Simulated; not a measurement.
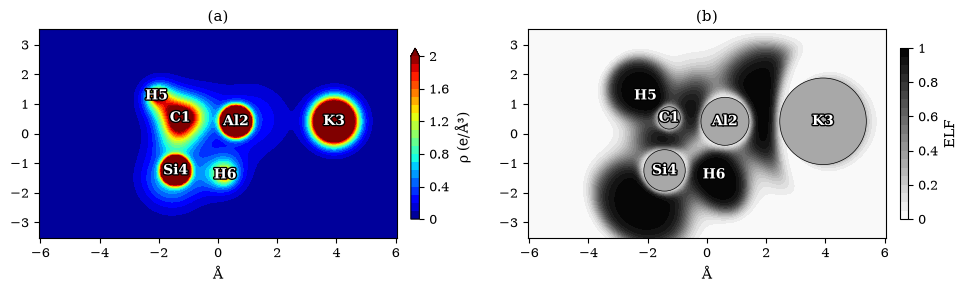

*CH₂AlKSi. (a) total electron density; (b) ELF on the molecular plane. Grey discs cover the atomic cores in the ELF map.*

Geometry: r2SCAN-D4/def2-SVP.

The calculation used an electronic-structure code, isolated molecule in a Gaussian basis; Kohn-Sham density functional theory, functional PBE0.

```xyz
6

C     0.3887    0.5466   -1.2554
Al   -0.3194   -0.6935   -0.0233
K    -1.7216   -2.8925    2.0169
Si    1.8357    0.7937   -0.2500
H     0.1464    1.0171   -2.2127
H     1.2412   -0.3050    0.8735
```

**What does the map show?**

- Atoms in the plane: C, Al, K, Si and H.
- C–Si (1.78 Å): ρ is about 1 e/Å³ halfway; the ELF peaks at about 0.90 between the atoms: localised, covalent bonding.
- C–Al (1.89 Å): ρ at the midpoint is about 0.71 e/Å³; the ELF peaks at about 0.90 between the atoms; a polar covalent bond.
- Al–Si (2.63 Å): ρ is about 0.34 e/Å³ halfway, with its minimum of 0.3 e/Å³ about 1.0 Å from Al; the ELF is about 0.30 at the midpoint.
- K–Al (3.31 Å): the density is about 0.12 e/Å³ at the midpoint; the ELF peaks at about 1 in the valence shell of Al, 1.3 Å from its nucleus, and is about 0.65 at the midpoint.
- C–H (1.09 Å): ρ at the midpoint is about 1.9 e/Å³; the ELF climbs to about 1 towards the hydrogen, as it does in any bond to H: an ordinary covalent bond to hydrogen.
- The ELF also peaks beside Si4, away from the bonds: lone-pair regions.

The run behind this (6 atoms in its input) took 3.6 s of wall time on 2 threads of Intel Xeon Platinum 8581C (Emerald Rapids). Command: `dft run input.yaml --threads 2 --pin off --max-ram 4350MiB --events-out events.jsonl --progress --plain --runs-dir runs`. The host was shared, and the program was a development build.
